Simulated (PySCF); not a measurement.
NMR shielding calculation of C5H13BO

C5H13BO, SMILES C[O+](C)[BH2-]C1CC1, computed with GIAO PBE0/pcSseg-1 NMR shielding, non-relativistic, gas phase (PySCF 2.14.0).

The geometry comes from this level: GFN2-xTB. Figures and captions count atoms from 1; the log counts them from 0 in places.

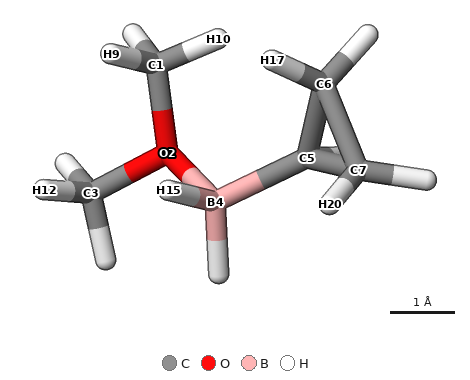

*The structure (stick view, seen at a tilt; atoms are numbered from 1 in the order of the input).*

Bond lengths as drawn: B–C 1.60 Å, B–H 1.19 Å, B–O 1.69 Å, C–C 1.49 to 1.51 Å, C–H 1.08 to 1.09 Å and C–O 1.41 to 1.42 Å.

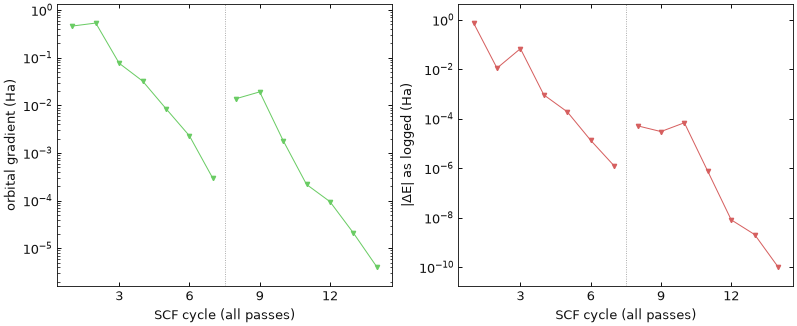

*Convergence of the self-consistent field: orbital gradient and size of the energy change against the SCF cycle. The dotted line marks the change from a coarse to the final integration grid.*

The first 7 cycles use a coarse grid, the final grid takes over at cycle 8, and the field converges after 14 cycles in all.

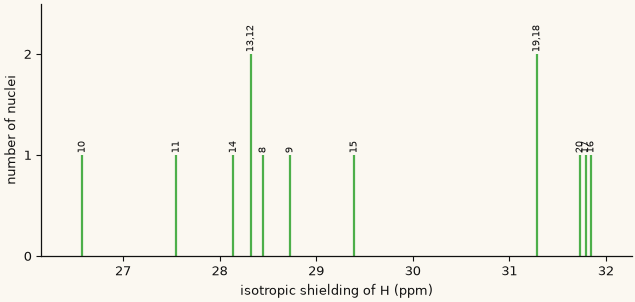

*Isotropic shieldings of the hydrogen nuclei in this fixed geometry, labelled by atom number; shielding grows to the right, so chemical shift grows to the left.*

The least shielded is H10 (26.6 ppm), the most shielded H16 (31.8 ppm).

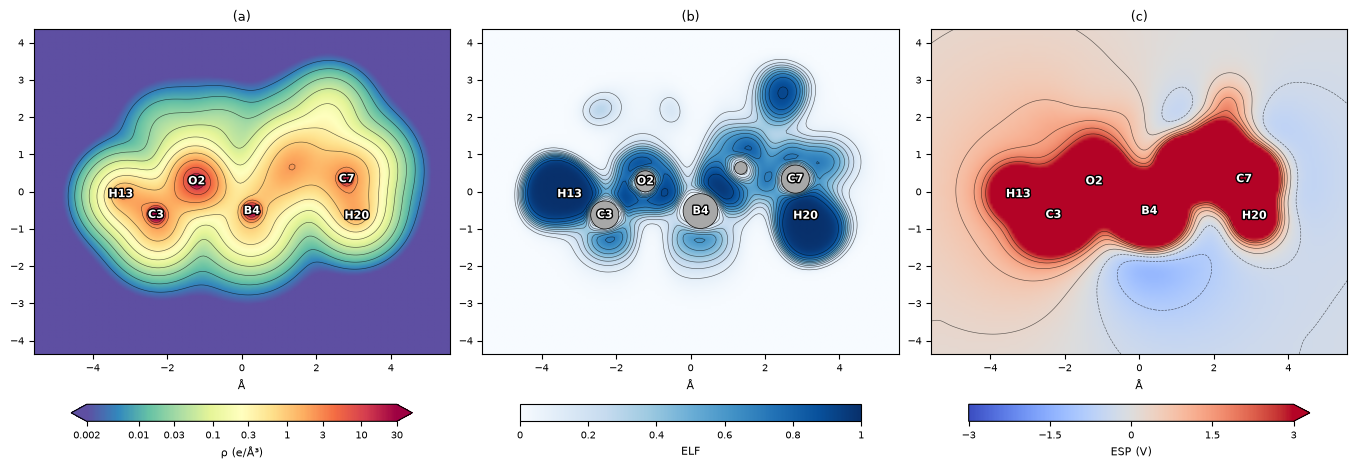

*(a) electron density; (b) electron localisation function; (c) molecular electrostatic potential on the plane of atoms O2, C3 and H13. Grey discs, where drawn, cover atomic cores.*

Atoms in the plane: O, C, B and H. C–H (1.08 Å): ρ at the midpoint is about 2 e/Å³; the ELF climbs to about 1 towards the hydrogen, as it does in any bond to H; a covalent bond by its length.

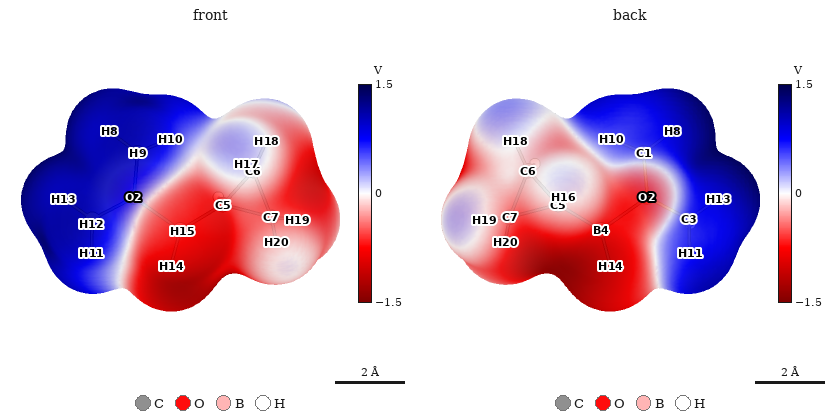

*The electrostatic potential painted on the density surface at 0.002 e/bohr³, seen face on and from behind; red is negative and blue positive.*

Its dipole moment is 4.53 D.

These pictures come from the run below.

### The input
```
{"job": {"kind": "nmr", "xc": "PBE0", "basis": "pcSseg-1"}, "charge": 0, "multiplicity": 1}
C      1.197430     1.338547    -0.387167
O      1.357347     0.059998     0.197977
C      2.580330    -0.540689    -0.179101
B      0.036750    -0.946831    -0.115255
C     -1.216055    -0.224609     0.568898
C     -2.135306     0.705862    -0.179213
C     -2.615570    -0.651711     0.221746
H      2.006166     1.997019    -0.057629
H      1.196723     1.276819    -1.480114
H      0.239187     1.725538    -0.050156
H      2.643251    -1.496140     0.336161
H      2.623057    -0.713186    -1.259241
H      3.414435     0.099160     0.123576
H      0.353859    -1.952587     0.431753
H     -0.014882    -1.026341    -1.303487
H     -1.086957     0.033755     1.618049
H     -1.949073     0.880075    -1.229729
H     -2.548147     1.565561     0.333104
H     -3.353543    -0.726036     1.007700
H     -2.734151    -1.393524    -0.553628
```

The first line tells a small driver script what to run in PySCF; the rest is the geometry in Å.

Launched with:
```bash
OMP_NUM_THREADS=1 python <driver script> task.json out
```

### What the program printed
```
coarse grid: 15664 points
cycle   1  E = -297.8559225229  dE =  7.471e-01  |g| = 4.621e-01  |ddm| = 3.660e+00
cycle   2  E = -297.8447154601  dE =  1.121e-02  |g| = 5.341e-01  |ddm| = 1.032e+00
cycle   3  E = -297.9138280441  dE = -6.911e-02  |g| = 7.645e-02  |ddm| = 5.795e-01
cycle   4  E = -297.9147587798  dE = -9.307e-04  |g| = 3.238e-02  |ddm| = 6.484e-02
cycle   5  E = -297.9149507526  dE = -1.920e-04  |g| = 8.509e-03  |ddm| = 2.512e-02
cycle   6  E = -297.9149643042  dE = -1.355e-05  |g| = 2.291e-03  |ddm| = 8.210e-03
cycle   7  E = -297.9149655647  dE = -1.260e-06  |g| = 2.934e-04  |ddm| = 2.077e-03
final grid: 148296 points
cycle   8  E = -297.9676751880  dE = -5.222e-05  |g| = 1.385e-02  |ddm| = 3.512e-02
cycle   9  E = -297.9676446068  dE =  3.058e-05  |g| = 1.919e-02  |ddm| = 2.079e-02
cycle  10  E = -297.9677140105  dE = -6.940e-05  |g| = 1.830e-03  |ddm| = 1.172e-02
cycle  11  E = -297.9677147676  dE = -7.571e-07  |g| = 2.189e-04  |ddm| = 1.782e-03
cycle  12  E = -297.9677147758  dE = -8.245e-09  |g| = 9.530e-05  |ddm| = 2.621e-04
cycle  13  E = -297.9677147779  dE = -2.095e-09  |g| = 2.100e-05  |ddm| = 8.719e-05
cycle  14  E = -297.9677147780  dE = -1.032e-10  |g| = 4.076e-06  |ddm| = 2.313e-05
converged SCF energy = -297.9677147780

GIAO shielding tensors (ppm)
atom      isotropic    diamagn.    paramagn.     s11        s22        s33       span
  0 C      121.899     248.866    -126.967     90.118     94.403    181.176     91.057
  1 O      316.883     399.162     -82.279    285.207    321.232    344.210     59.003
  2 C      119.574     244.050    -124.476     83.198     90.143    185.380    102.182
  3 B       88.996     190.072    -101.076     58.602     78.225    130.162     71.560
  4 C      182.630     249.566     -66.937    147.109    179.153    221.627     74.518
  5 C      177.584     252.638     -75.054    144.214    174.843    213.694     69.479
  6 C      185.232     255.168     -69.936    159.943    179.038    216.714     56.771
  7 H       28.449      30.223      -1.775     24.645     26.053     34.648     10.003
  8 H       28.728      31.512      -2.784     25.226     27.217     33.741      8.516
  9 H       26.577      32.633      -6.056     20.184     29.184     30.362     10.178
 10 H       27.551      28.902      -1.352     23.398     25.534     33.720     10.322
 11 H       28.331      28.848      -0.517     24.906     25.954     34.133      9.227
 12 H       28.313      27.896       0.417     24.458     25.325     35.156     10.698
 13 H       28.142      33.055      -4.912     23.580     29.197     31.651      8.071
 14 H       29.392      33.906      -4.514     24.522     30.961     32.694      8.172
 15 H       31.845      33.381      -1.536     25.476     29.187     40.870     15.395
 16 H       31.790      32.792      -1.002     26.982     28.294     40.093     13.111
 17 H       31.289      31.194       0.096     25.911     26.972     40.985     15.074
 18 H       31.279      30.988       0.291     25.272     26.903     41.662     16.389
 19 H       31.731      32.132      -0.400     25.421     28.753     41.019     15.598
```

### Key numbers

| quantity | value |
| --- | --- |
| outcome | converged |
| total energy | −297.967715 hartree |
| HOMO | −7.19 eV |
| LUMO | 1.07 eV |
| dipole moment | 4.53 D |
| isotropic shielding, C | 119.6 to 185.2 ppm |
| isotropic shielding, O | 316.9 ppm |
| isotropic shielding, B | 89.0 ppm |
| isotropic shielding, H | 26.6 to 31.8 ppm |
| hardware | 1 CPU thread, shared host |
| wall time | 27 s |
| peak memory | 0.91 GiB |

Hardware: one thread of Arm Neoverse V2. The machine was shared with other jobs.
